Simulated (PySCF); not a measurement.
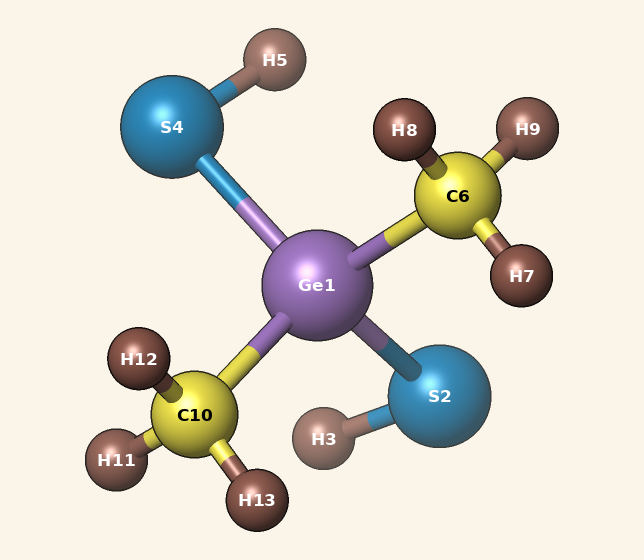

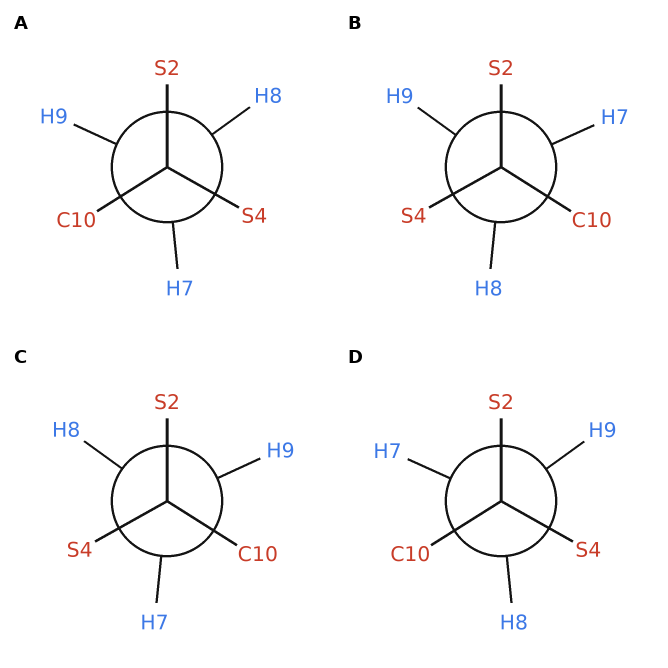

Distant atoms are faded towards the background colour. Bonds that would overlap in a projection are set slightly apart. The geometry was computed by an optimisation with PBE0-D3(BJ)/def2-SVP. No frequency run is at hand to confirm it as a minimum.

**Which Newman projection shows the view along Ge1–C6, with Ge1 in front?**

D. The torsion angle S2–Ge1–C6–H7 is −66°, synclinal (gauche).

The PBE0-D3(BJ)/def2-SVP geometry optimisation behind this (13 atoms in its input) took 2.6 min of wall time on one thread of Intel Xeon at 2.5 GHz, with a peak memory of 0.52 GiB. The host was shared with other jobs, which can slow a run.
